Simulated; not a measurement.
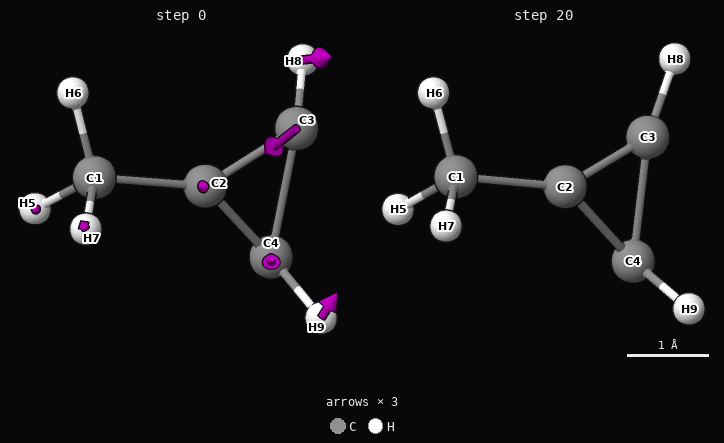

The structure of C$_{4}$H$_{5}$ (charge −1) before (left) and after (right) a relaxation, at one scale. The purple arrows give the displacements, 3 times their true length.

The picture is a ball-and-stick view, seen at a tilt.



Theory: RKS PBE0-D4/def2-TZVPD.

Input file:
```yaml
crystal:
  periodic: [false, false, false]
  atoms:
    - {symbol: C, position_ang: [0.681905, 0.667975, -0.826061]}
    - {symbol: C, position_ang: [-0.136468, -0.142162, 0.124644]}
    - {symbol: C, position_ang: [-1.357618, -0.216219, 0.726291]}
    - {symbol: C, position_ang: [-0.023314, -1.194780, 1.048867]}
    - {symbol: H, position_ang: [1.643854, 0.928278, -0.332323]}
    - {symbol: H, position_ang: [0.165151, 1.599609, -1.144563]}
    - {symbol: H, position_ang: [0.943348, 0.084310, -1.737384]}
    - {symbol: H, position_ang: [-1.772264, 0.517294, 1.450092]}
    - {symbol: H, position_ang: [-0.144595, -2.244304, 0.690437]}
basis:
  gaussian: {orbitals: def2-TZVPD}
total_charge: -1
hamiltonian: {xc: pbe0, dispersion: d4}
relax: {f_tol: 0.005, max_steps: 200}
```

Launched with:
```bash
dft run in.yaml --threads 2 --pin off --events-out ev --progress --plain --max-ram 4352MiB
```

What changed between the two?

Answer. C3 moves most after the best rigid fit: 0.26 Å. Largest moves by element: C 0.26 Å, H 0.20 Å. Near-neighbour distances that change, for instance: C2–C4 1.405 → 1.513 Å, C3–C4 1.686 → 1.581 Å, C2–C3 1.363 → 1.296 Å, C3–H8 1.111 → 1.085 Å. Bond angles that change, for instance: C4–C3–H8 123.6° → 145.8°, C2–C3–H8 125.9° → 142.6°, C2–C4–H9 119.0° → 109.4°. Over 16 accepted moves (20 points after the start) the energy falls by 2.43 kcal/mol. Largest force component: 0.93 eV/Å at the start, 0.0028 eV/Å at the end. The line search rejected the trial steps at points 4, 7, 9, 16 of the run, counted from 0.

Timing: a run of the PBE0-D4/def2-TZVPD calculation behind this (9 atoms in its input) took 75 s on 2 threads of AMD EPYC 7R32. The host was shared, and the program was a development build.
